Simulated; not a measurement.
ZnSiNH6ClO: molecular dynamics (part 1 of 2)

- system: ZnSiNH6ClO
- method: RKS B3LYP/def2-SVP

It belongs to a series of runs on one base structure; here: dynamics from the highest image of the converged band. Figures and captions count atoms from 1; the log counts them from 0 in places.

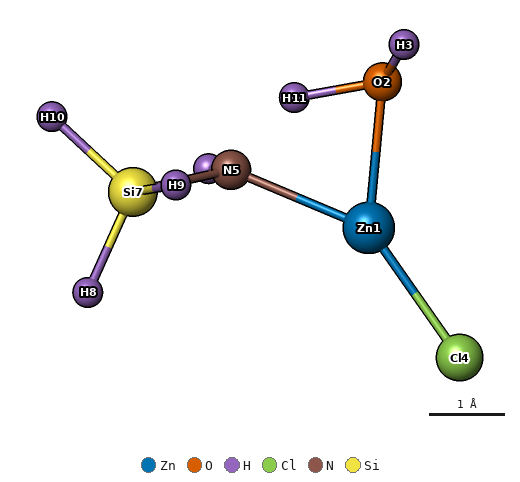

The structure as given in the input (ball-and-stick view, seen on its broad side; atoms are numbered from 1 in the order of the input). Sticks mark near contacts.

## Summary

| quantity | value |
| --- | --- |
| outcome | finished |
| mean temperature over the second half | 395 K |
| trajectory | 148 steps, 74 fs |
| ensemble | nve |
| temperature in the input | 300.0 K |
| time step | 0.5 fs |
| potential energy (last step) | −72443.3916 eV |
| mean-field energy (last step) | −72443.3916 eV |
| largest force (length of the vector) (last step) | 2.351 eV/Å |
| hardware | 4 threads of Intel Xeon @ 2.50GHz (Skylake/Cascade Lake), 12 GiB of memory available, shared host |
| wall time | 12 min (CPU time 43 min) |
| peak memory | 0.39 GiB |

## Remarks

So short a trajectory is not equilibrated.

## Input
```yaml
crystal:
  periodic: [false, false, false]
  atoms:
    - { symbol: Zn, position_ang: [0.393905, -0.064356, -0.166363] }
    - { symbol: O, position_ang: [-0.064456, -0.086114, 1.761459] }
    - { symbol: H, position_ang: [-0.750184, 0.428107, 2.207463] }
    - { symbol: Cl, position_ang: [-0.521743, -0.500572, -2.044983] }
    - { symbol: "N", position_ang: [2.048708, 0.566231, 0.831121] }
    - { symbol: H, position_ang: [2.787253, -0.138282, 0.905602] }
    - { symbol: Si, position_ang: [2.67842, 2.199613, 0.661561] }
    - { symbol: H, position_ang: [3.440029, 2.394815, -0.608016] }
    - { symbol: H, position_ang: [1.49557, 3.111121, 0.654123] }
    - { symbol: H, position_ang: [3.572972, 2.575652, 1.798078] }
    - { symbol: H, position_ang: [1.069226, 0.352584, 1.692456] }
basis:
  gaussian: { orbitals: def2-SVP }
hamiltonian:
  xc: b3lyp
md:
  timestep: 0.5
  n_steps: 148
  ensemble: nve
  temperature: 300.0
  initial_velocities: maxwell_boltzmann
  seed: 8557
```

Launched with:
```bash
dft run input.yaml --threads 4 --pin off --max-ram 5120MiB --backend cpu --events-out ev --progress --plain --runs-dir out
```

## Output
```
Engine: dft, x86_64-unknown-linux-gnu
Functional definition: B3LYP
  parameter a0 = 0.2
  parameter ax = 0.72
  parameter ac = 0.81
  exchange = (1 - a0 - ax)*slater_x + ax*b88_x + a0*exact_x
  correlation = (1 - ac)*vwn_rpa_c + ac*lyp_c
1291 factors; integrals over basis functions are off by at most 3.2e-4 eV
mean field evaluation 1: about -72432.6913 eV, gradient 7.7e1 eV
mean field evaluation 2: about -72409.4148 eV, gradient 1.3e2 eV
mean field evaluation 4: about -72443.2208 eV, gradient 6.6e0 eV
mean field evaluation 8: about -72443.3712 eV, gradient 5.5e-1 eV
mean field evaluation 16: about -72443.3718 eV, gradient 8.0e-5 eV
mean field -72443.37182086 eV, -2662.2448105356 hartree, gradient 8.0e-5 eV, S^2 0.000000; 0 other end points of the search recorded, 0 dependent functions left out
the calculation of the forces begins
reference -72443.37212056 eV, -2662.2448215493 hartree; 41, 41 occupied and 84, 84 virtual orbitals, 1291 factors
md step     0: t =     0.00 fs  T =   300.0 K  F+E_penalty+E_count = -72443.37182086 eV  E_kin = 0.349002 eV  conserved = -72443.02281886 eV  (27 SCF iters)
these checks for a lower state are left out or cut short: starts, cluster_reference, orbital_swaps, neighbouring_geometries, increment
1291 factors; integrals over basis functions are off by at most 3.2e-4 eV
mean field -72443.36516808 eV, -2662.2445660504 hartree, gradient 1.1e-5 eV, S^2 0.000000; 0 other end points of the search recorded, 0 dependent functions left out
the calculation of the forces begins
reference -72443.36546693 eV, -2662.2445770330 hartree; 41, 41 occupied and 84, 84 virtual orbitals, 1291 factors
md step     1: t =     0.50 fs  T =   294.4 K  F+E_penalty+E_count = -72443.36516808 eV  E_kin = 0.342450 eV  conserved = -72443.02271764 eV  (32 SCF iters)
[... from here on the SCF iterations and repeated set-up lines of each step are left out, up to the last step ...]
md step     2: t =     1.00 fs  T =   279.0 K  F+E_penalty+E_count = -72443.34698390 eV  E_kin = 0.324620 eV  conserved = -72443.02236418 eV  (32 SCF iters)
md step     3: t =     1.50 fs  T =   258.7 K  F+E_penalty+E_count = -72443.32285220 eV  E_kin = 0.300935 eV  conserved = -72443.02191711 eV  (32 SCF iters)
md step     4: t =     2.00 fs  T =   239.1 K  F+E_penalty+E_count = -72443.29970919 eV  E_kin = 0.278099 eV  conserved = -72443.02161011 eV  (25 SCF iters)
md step     5: t =     2.50 fs  T =   224.1 K  F+E_penalty+E_count = -72443.28230326 eV  E_kin = 0.260712 eV  conserved = -72443.02159132 eV  (25 SCF iters)
md step     6: t =     3.00 fs  T =   214.2 K  F+E_penalty+E_count = -72443.27099552 eV  E_kin = 0.249188 eV  conserved = -72443.02180800 eV  (25 SCF iters)
md step     7: t =     3.50 fs  T =   206.7 K  F+E_penalty+E_count = -72443.26251999 eV  E_kin = 0.240454 eV  conserved = -72443.02206647 eV  (32 SCF iters)
md step     8: t =     4.00 fs  T =   198.3 K  F+E_penalty+E_count = -72443.25286430 eV  E_kin = 0.230672 eV  conserved = -72443.02219203 eV  (32 SCF iters)
md step     9: t =     4.50 fs  T =   187.2 K  F+E_penalty+E_count = -72443.23995650 eV  E_kin = 0.217825 eV  conserved = -72443.02213107 eV  (32 SCF iters)
md step    10: t =     5.00 fs  T =   174.2 K  F+E_penalty+E_count = -72443.22458401 eV  E_kin = 0.202643 eV  conserved = -72443.02194075 eV  (32 SCF iters)
md step    11: t =     5.50 fs  T =   161.5 K  F+E_penalty+E_count = -72443.20959359 eV  E_kin = 0.187869 eV  conserved = -72443.02172477 eV  (25 SCF iters)
md step    12: t =     6.00 fs  T =   151.9 K  F+E_penalty+E_count = -72443.19830666 eV  E_kin = 0.176730 eV  conserved = -72443.02157639 eV  (25 SCF iters)
md step    13: t =     6.50 fs  T =   147.4 K  F+E_penalty+E_count = -72443.19302718 eV  E_kin = 0.171474 eV  conserved = -72443.02155320 eV  (25 SCF iters)
md step    14: t =     7.00 fs  T =   148.2 K  F+E_penalty+E_count = -72443.19409714 eV  E_kin = 0.172429 eV  conserved = -72443.02166860 eV  (25 SCF iters)
md step    15: t =     7.50 fs  T =   152.8 K  F+E_penalty+E_count = -72443.19966790 eV  E_kin = 0.177775 eV  conserved = -72443.02189286 eV  (25 SCF iters)
md step    16: t =     8.00 fs  T =   158.2 K  F+E_penalty+E_count = -72443.20622589 eV  E_kin = 0.184079 eV  conserved = -72443.02214736 eV  (32 SCF iters)
md step    17: t =     8.50 fs  T =   161.2 K  F+E_penalty+E_count = -72443.20987304 eV  E_kin = 0.187556 eV  conserved = -72443.02231686 eV  (33 SCF iters)
md step    18: t =     9.00 fs  T =   159.7 K  F+E_penalty+E_count = -72443.20812534 eV  E_kin = 0.185832 eV  conserved = -72443.02229312 eV  (29 SCF iters)
md step    19: t =     9.50 fs  T =   154.3 K  F+E_penalty+E_count = -72443.20154372 eV  E_kin = 0.179499 eV  conserved = -72443.02204506 eV  (32 SCF iters)
md step    20: t =    10.00 fs  T =   148.2 K  F+E_penalty+E_count = -72443.19411320 eV  E_kin = 0.172436 eV  conserved = -72443.02167759 eV  (32 SCF iters)
md step    21: t =    10.50 fs  T =   146.3 K  F+E_penalty+E_count = -72443.19156231 eV  E_kin = 0.170161 eV  conserved = -72443.02140104 eV  (32 SCF iters)
md step    22: t =    11.00 fs  T =   152.0 K  F+E_penalty+E_count = -72443.19818628 eV  E_kin = 0.176800 eV  conserved = -72443.02138656 eV  (32 SCF iters)
md step    23: t =    11.50 fs  T =   165.6 K  F+E_penalty+E_count = -72443.21428421 eV  E_kin = 0.192648 eV  conserved = -72443.02163656 eV  (32 SCF iters)
md step    24: t =    12.00 fs  T =   184.1 K  F+E_penalty+E_count = -72443.23612041 eV  E_kin = 0.214127 eV  conserved = -72443.02199345 eV  (32 SCF iters)
md step    25: t =    12.50 fs  T =   202.8 K  F+E_penalty+E_count = -72443.25825908 eV  E_kin = 0.235981 eV  conserved = -72443.02227795 eV  (32 SCF iters)
md step    26: t =    13.00 fs  T =   218.3 K  F+E_penalty+E_count = -72443.27631766 eV  E_kin = 0.253918 eV  conserved = -72443.02239936 eV  (32 SCF iters)
md step    27: t =    13.50 fs  T =   228.7 K  F+E_penalty+E_count = -72443.28845043 eV  E_kin = 0.266083 eV  conserved = -72443.02236776 eV  (33 SCF iters)
md step    28: t =    14.00 fs  T =   234.7 K  F+E_penalty+E_count = -72443.29528146 eV  E_kin = 0.273036 eV  conserved = -72443.02224592 eV  (32 SCF iters)
md step    29: t =    14.50 fs  T =   238.0 K  F+E_penalty+E_count = -72443.29896007 eV  E_kin = 0.276860 eV  conserved = -72443.02209959 eV  (32 SCF iters)
md step    30: t =    15.00 fs  T =   240.8 K  F+E_penalty+E_count = -72443.30208123 eV  E_kin = 0.280103 eV  conserved = -72443.02197837 eV  (32 SCF iters)
md step    31: t =    15.50 fs  T =   244.9 K  F+E_penalty+E_count = -72443.30683834 eV  E_kin = 0.284926 eV  conserved = -72443.02191225 eV  (32 SCF iters)
md step    32: t =    16.00 fs  T =   251.5 K  F+E_penalty+E_count = -72443.31448632 eV  E_kin = 0.292570 eV  conserved = -72443.02191648 eV  (32 SCF iters)
md step    33: t =    16.50 fs  T =   260.5 K  F+E_penalty+E_count = -72443.32509185 eV  E_kin = 0.303105 eV  conserved = -72443.02198723 eV  (32 SCF iters)
md step    34: t =    17.00 fs  T =   271.3 K  F+E_penalty+E_count = -72443.33764594 eV  E_kin = 0.315557 eV  conserved = -72443.02208931 eV  (32 SCF iters)
md step    35: t =    17.50 fs  T =   282.4 K  F+E_penalty+E_count = -72443.35068303 eV  E_kin = 0.328528 eV  conserved = -72443.02215551 eV  (32 SCF iters)
md step    36: t =    18.00 fs  T =   293.3 K  F+E_penalty+E_count = -72443.36331696 eV  E_kin = 0.341187 eV  conserved = -72443.02212988 eV  (32 SCF iters)
md step    37: t =    18.50 fs  T =   304.3 K  F+E_penalty+E_count = -72443.37601609 eV  E_kin = 0.353979 eV  conserved = -72443.02203717 eV  (29 SCF iters)
md step    38: t =    19.00 fs  T =   316.5 K  F+E_penalty+E_count = -72443.39016358 eV  E_kin = 0.368170 eV  conserved = -72443.02199313 eV  (32 SCF iters)
md step    39: t =    19.50 fs  T =   330.3 K  F+E_penalty+E_count = -72443.40632378 eV  E_kin = 0.384216 eV  conserved = -72443.02210789 eV  (32 SCF iters)
md step    40: t =    20.00 fs  T =   344.1 K  F+E_penalty+E_count = -72443.42265607 eV  E_kin = 0.400291 eV  conserved = -72443.02236474 eV  (32 SCF iters)
md step    41: t =    20.50 fs  T =   354.6 K  F+E_penalty+E_count = -72443.43519617 eV  E_kin = 0.412578 eV  conserved = -72443.02261793 eV  (32 SCF iters)
md step    42: t =    21.00 fs  T =   358.7 K  F+E_penalty+E_count = -72443.44001189 eV  E_kin = 0.417294 eV  conserved = -72443.02271783 eV  (32 SCF iters)
md step    43: t =    21.50 fs  T =   354.9 K  F+E_penalty+E_count = -72443.43548800 eV  E_kin = 0.412876 eV  conserved = -72443.02261170 eV  (31 SCF iters)
md step    44: t =    22.00 fs  T =   344.6 K  F+E_penalty+E_count = -72443.42319903 eV  E_kin = 0.400852 eV  conserved = -72443.02234720 eV  (31 SCF iters)
md step    45: t =    22.50 fs  T =   331.1 K  F+E_penalty+E_count = -72443.40722154 eV  E_kin = 0.385198 eV  conserved = -72443.02202378 eV  (31 SCF iters)
md step    46: t =    23.00 fs  T =   318.8 K  F+E_penalty+E_count = -72443.39262286 eV  E_kin = 0.370884 eV  conserved = -72443.02173928 eV  (32 SCF iters)
md step    47: t =    23.50 fs  T =   311.4 K  F+E_penalty+E_count = -72443.38388380 eV  E_kin = 0.362312 eV  conserved = -72443.02157189 eV  (33 SCF iters)
md step    48: t =    24.00 fs  T =   311.2 K  F+E_penalty+E_count = -72443.38362429 eV  E_kin = 0.362053 eV  conserved = -72443.02157162 eV  (32 SCF iters)
md step    49: t =    24.50 fs  T =   318.1 K  F+E_penalty+E_count = -72443.39181722 eV  E_kin = 0.370069 eV  conserved = -72443.02174799 eV  (32 SCF iters)
md step    50: t =    25.00 fs  T =   329.8 K  F+E_penalty+E_count = -72443.40568692 eV  E_kin = 0.383634 eV  conserved = -72443.02205330 eV  (32 SCF iters)
md step    51: t =    25.50 fs  T =   342.3 K  F+E_penalty+E_count = -72443.42053104 eV  E_kin = 0.398158 eV  conserved = -72443.02237295 eV  (32 SCF iters)
md step    52: t =    26.00 fs  T =   351.6 K  F+E_penalty+E_count = -72443.43156884 eV  E_kin = 0.409025 eV  conserved = -72443.02254434 eV  (32 SCF iters)
md step    53: t =    26.50 fs  T =   355.9 K  F+E_penalty+E_count = -72443.43643493 eV  E_kin = 0.414004 eV  conserved = -72443.02243095 eV  (32 SCF iters)
md step    54: t =    27.00 fs  T =   356.8 K  F+E_penalty+E_count = -72443.43715300 eV  E_kin = 0.415119 eV  conserved = -72443.02203368 eV  (32 SCF iters)
md step    55: t =    27.50 fs  T =   359.7 K  F+E_penalty+E_count = -72443.43996699 eV  E_kin = 0.418414 eV  conserved = -72443.02155302 eV  (32 SCF iters)
md step    56: t =    28.00 fs  T =   370.4 K  F+E_penalty+E_count = -72443.45223824 eV  E_kin = 0.430941 eV  conserved = -72443.02129734 eV  (29 SCF iters)
md step    57: t =    28.50 fs  T =   392.3 K  F+E_penalty+E_count = -72443.47784821 eV  E_kin = 0.456383 eV  conserved = -72443.02146522 eV  (32 SCF iters)
md step    58: t =    29.00 fs  T =   423.2 K  F+E_penalty+E_count = -72443.51429050 eV  E_kin = 0.492304 eV  conserved = -72443.02198680 eV  (32 SCF iters)
md step    59: t =    29.50 fs  T =   456.5 K  F+E_penalty+E_count = -72443.55369504 eV  E_kin = 0.531111 eV  conserved = -72443.02258442 eV  (32 SCF iters)
md step    60: t =    30.00 fs  T =   484.8 K  F+E_penalty+E_count = -72443.58692797 eV  E_kin = 0.563947 eV  conserved = -72443.02298133 eV  (32 SCF iters)
md step    61: t =    30.50 fs  T =   502.6 K  F+E_penalty+E_count = -72443.60778269 eV  E_kin = 0.584726 eV  conserved = -72443.02305659 eV  (32 SCF iters)
md step    62: t =    31.00 fs  T =   508.9 K  F+E_penalty+E_count = -72443.61491855 eV  E_kin = 0.592062 eV  conserved = -72443.02285612 eV  (32 SCF iters)
md step    63: t =    31.50 fs  T =   506.1 K  F+E_penalty+E_count = -72443.61128091 eV  E_kin = 0.588771 eV  conserved = -72443.02251020 eV  (32 SCF iters)
md step    64: t =    32.00 fs  T =   498.6 K  F+E_penalty+E_count = -72443.60215302 eV  E_kin = 0.580000 eV  conserved = -72443.02215277 eV  (32 SCF iters)
md step    65: t =    32.50 fs  T =   491.0 K  F+E_penalty+E_count = -72443.59306440 eV  E_kin = 0.571181 eV  conserved = -72443.02188295 eV  (32 SCF iters)
md step    66: t =    33.00 fs  T =   486.9 K  F+E_penalty+E_count = -72443.58820734 eV  E_kin = 0.566454 eV  conserved = -72443.02175316 eV  (32 SCF iters)
md step    67: t =    33.50 fs  T =   488.1 K  F+E_penalty+E_count = -72443.58957080 eV  E_kin = 0.567800 eV  conserved = -72443.02177043 eV  (32 SCF iters)
md step    68: t =    34.00 fs  T =   494.2 K  F+E_penalty+E_count = -72443.59683596 eV  E_kin = 0.574943 eV  conserved = -72443.02189327 eV  (33 SCF iters)
md step    69: t =    34.50 fs  T =   503.7 K  F+E_penalty+E_count = -72443.60804659 eV  E_kin = 0.586004 eV  conserved = -72443.02204209 eV  (32 SCF iters)
md step    70: t =    35.00 fs  T =   514.6 K  F+E_penalty+E_count = -72443.62084644 eV  E_kin = 0.598707 eV  conserved = -72443.02213930 eV  (32 SCF iters)
md step    71: t =    35.50 fs  T =   525.6 K  F+E_penalty+E_count = -72443.63365127 eV  E_kin = 0.611481 eV  conserved = -72443.02216997 eV  (32 SCF iters)
md step    72: t =    36.00 fs  T =   536.1 K  F+E_penalty+E_count = -72443.64586202 eV  E_kin = 0.623651 eV  conserved = -72443.02221137 eV  (33 SCF iters)
md step    73: t =    36.50 fs  T =   545.3 K  F+E_penalty+E_count = -72443.65676136 eV  E_kin = 0.634398 eV  conserved = -72443.02236292 eV  (32 SCF iters)
md step    74: t =    37.00 fs  T =   551.5 K  F+E_penalty+E_count = -72443.66414974 eV  E_kin = 0.641540 eV  conserved = -72443.02260960 eV  (32 SCF iters)
md step    75: t =    37.50 fs  T =   551.7 K  F+E_penalty+E_count = -72443.66463859 eV  E_kin = 0.641864 eV  conserved = -72443.02277484 eV  (30 SCF iters)
md step    76: t =    38.00 fs  T =   544.6 K  F+E_penalty+E_count = -72443.65617465 eV  E_kin = 0.633504 eV  conserved = -72443.02267066 eV  (32 SCF iters)
md step    77: t =    38.50 fs  T =   531.5 K  F+E_penalty+E_count = -72443.64067048 eV  E_kin = 0.618371 eV  conserved = -72443.02229906 eV  (32 SCF iters)
md step    78: t =    39.00 fs  T =   517.5 K  F+E_penalty+E_count = -72443.62386614 eV  E_kin = 0.601976 eV  conserved = -72443.02189032 eV  (32 SCF iters)
md step    79: t =    39.50 fs  T =   507.4 K  F+E_penalty+E_count = -72443.61198754 eV  E_kin = 0.590283 eV  conserved = -72443.02170486 eV  (31 SCF iters)
md step    80: t =    40.00 fs  T =   503.8 K  F+E_penalty+E_count = -72443.60794290 eV  E_kin = 0.586120 eV  conserved = -72443.02182296 eV  (33 SCF iters)
md step    81: t =    40.50 fs  T =   505.4 K  F+E_penalty+E_count = -72443.61006826 eV  E_kin = 0.587947 eV  conserved = -72443.02212156 eV  (32 SCF iters)
md step    82: t =    41.00 fs  T =   508.4 K  F+E_penalty+E_count = -72443.61383993 eV  E_kin = 0.591424 eV  conserved = -72443.02241599 eV  (32 SCF iters)
md step    83: t =    41.50 fs  T =   508.9 K  F+E_penalty+E_count = -72443.61460735 eV  E_kin = 0.592014 eV  conserved = -72443.02259292 eV  (32 SCF iters)
md step    84: t =    42.00 fs  T =   504.4 K  F+E_penalty+E_count = -72443.60940818 eV  E_kin = 0.586775 eV  conserved = -72443.02263295 eV  (32 SCF iters)
md step    85: t =    42.50 fs  T =   494.1 K  F+E_penalty+E_count = -72443.59741645 eV  E_kin = 0.574856 eV  conserved = -72443.02256072 eV  (33 SCF iters)
md step    86: t =    43.00 fs  T =   479.0 K  F+E_penalty+E_count = -72443.57968363 eV  E_kin = 0.557291 eV  conserved = -72443.02239300 eV  (32 SCF iters)
md step    87: t =    43.50 fs  T =   461.4 K  F+E_penalty+E_count = -72443.55890586 eV  E_kin = 0.536774 eV  conserved = -72443.02213166 eV  (33 SCF iters)
md step    88: t =    44.00 fs  T =   444.8 K  F+E_penalty+E_count = -72443.53930585 eV  E_kin = 0.517498 eV  conserved = -72443.02180776 eV  (33 SCF iters)
md step    89: t =    44.50 fs  T =   433.6 K  F+E_penalty+E_count = -72443.52599569 eV  E_kin = 0.504460 eV  conserved = -72443.02153551 eV  (32 SCF iters)
md step    90: t =    45.00 fs  T =   431.2 K  F+E_penalty+E_count = -72443.52311763 eV  E_kin = 0.501620 eV  conserved = -72443.02149724 eV  (33 SCF iters)
md step    91: t =    45.50 fs  T =   437.8 K  F+E_penalty+E_count = -72443.53111177 eV  E_kin = 0.509295 eV  conserved = -72443.02181720 eV  (33 SCF iters)
md step    92: t =    46.00 fs  T =   449.2 K  F+E_penalty+E_count = -72443.54497291 eV  E_kin = 0.522552 eV  conserved = -72443.02242062 eV  (32 SCF iters)
md step    93: t =    46.50 fs  T =   457.7 K  F+E_penalty+E_count = -72443.55551455 eV  E_kin = 0.532492 eV  conserved = -72443.02302289 eV  (32 SCF iters)
md step    94: t =    47.00 fs  T =   456.0 K  F+E_penalty+E_count = -72443.55374068 eV  E_kin = 0.530462 eV  conserved = -72443.02327860 eV  (29 SCF iters)
md step    95: t =    47.50 fs  T =   441.1 K  F+E_penalty+E_count = -72443.53608012 eV  E_kin = 0.513097 eV  conserved = -72443.02298337 eV  (32 SCF iters)
md step    96: t =    48.00 fs  T =   417.1 K  F+E_penalty+E_count = -72443.50742182 eV  E_kin = 0.485208 eV  conserved = -72443.02221389 eV  (32 SCF iters)
md step    97: t =    48.50 fs  T =   394.1 K  F+E_penalty+E_count = -72443.47979801 eV  E_kin = 0.458457 eV  conserved = -72443.02134087 eV  (32 SCF iters)
md step    98: t =    49.00 fs  T =   383.2 K  F+E_penalty+E_count = -72443.46665196 eV  E_kin = 0.445803 eV  conserved = -72443.02084927 eV  (32 SCF iters)
md step    99: t =    49.50 fs  T =   390.7 K  F+E_penalty+E_count = -72443.47552774 eV  E_kin = 0.454507 eV  conserved = -72443.02102030 eV  (32 SCF iters)
md step   100: t =    50.00 fs  T =   414.4 K  F+E_penalty+E_count = -72443.50383623 eV  E_kin = 0.482096 eV  conserved = -72443.02173989 eV  (32 SCF iters)
md step   101: t =    50.50 fs  T =   445.1 K  F+E_penalty+E_count = -72443.54046309 eV  E_kin = 0.517841 eV  conserved = -72443.02262189 eV  (32 SCF iters)
md step   102: t =    51.00 fs  T =   471.3 K  F+E_penalty+E_count = -72443.57154251 eV  E_kin = 0.548254 eV  conserved = -72443.02328841 eV  (32 SCF iters)
md step   103: t =    51.50 fs  T =   483.8 K  F+E_penalty+E_count = -72443.58633009 eV  E_kin = 0.562790 eV  conserved = -72443.02354001 eV  (32 SCF iters)
md step   104: t =    52.00 fs  T =   478.9 K  F+E_penalty+E_count = -72443.58051996 eV  E_kin = 0.557168 eV  conserved = -72443.02335155 eV  (32 SCF iters)
md step   105: t =    52.50 fs  T =   459.1 K  F+E_penalty+E_count = -72443.55684043 eV  E_kin = 0.534031 eV  conserved = -72443.02280915 eV  (32 SCF iters)
md step   106: t =    53.00 fs  T =   431.2 K  F+E_penalty+E_count = -72443.52369988 eV  E_kin = 0.501605 eV  conserved = -72443.02209499 eV  (32 SCF iters)
md step   107: t =    53.50 fs  T =   404.7 K  F+E_penalty+E_count = -72443.49222376 eV  E_kin = 0.470750 eV  conserved = -72443.02147364 eV  (32 SCF iters)
md step   108: t =    54.00 fs  T =   387.5 K  F+E_penalty+E_count = -72443.47204585 eV  E_kin = 0.450837 eV  conserved = -72443.02120849 eV  (32 SCF iters)
```
